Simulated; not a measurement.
Two G0W0 runs on SiS2 (1T monolayer).

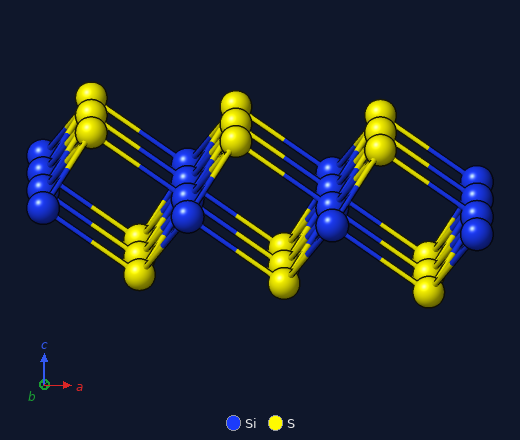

The structure (silicon blue, sulfur yellow). 3×3×1 cells are drawn. Some periodic images of atoms are drawn too.

The cell holds 3 atoms: 1 Si and 2 S. Cell: a = 3.301 Å, b = 3.301 Å, c = 28.500 Å, α = 90.0°, β = 90.0°, γ = 120.0°. Vacuum lies along c.

```xyz
3
Lattice="3.3007 0.0000 0.0000 -1.6504 2.8585 0.0000 0.0000 0.0000 28.5000" Properties=species:S:1:pos:R:3
Si    0.0000    0.0000   14.2500
S     0.0000    1.9057   15.5736
S     1.6504    0.9528   12.9264
```

The structure was relaxed with PBE. The runs that relaxed it are not among those shown.

The first (start PBE, 3×3×1 mesh, 242 empty bands, screening to 54 eV, PAW set soft_1 files; 4 threads of Arm Neoverse V1, shared host) gave, on its mesh: starting gap 2.46 eV, G0W0 gap 3.51 eV, mean of 1 + 4πα/V (set by the cell height) 2.68, 8.2 s.

The second changes mesh from 3×3×1 to 9×9×1. What does it give?

It gave: starting gap 1.49 eV, G0W0 gap 2.89 eV, mean of 1 + 4πα/V (set by the cell height) 1.97, 82 s. The G0W0 gap moves by −0.62 eV, −0.96 eV from the start and +0.34 eV from the correction. Σc changes by −0.60 eV at the valence top and +0.68 eV at the conduction bottom, and Σx − Vxc between them by −0.94 eV.

Limits: not at the basis limit; coarse mesh for a sheet.

[Paths, hosts, dates, memory and timing lines, banners, echoed tables and standing remarks are left out of the program output.]

[Logs are printed without paths, hosts, clocks, repeated set-up lines and the standing remarks that a program may print on its own settings, such as how far it seeks lower states.]

[Runs of the session that timed out or met a known fault of the program may be left out.]

[Cells called generated may have been cut or substituted from an entry of the Crystallography Open Database or the Materials Project.]

[Hosts, paths, dates, database ids (printed as entryN), source tags and the programs' standing remarks are cut or masked in the printed files.]
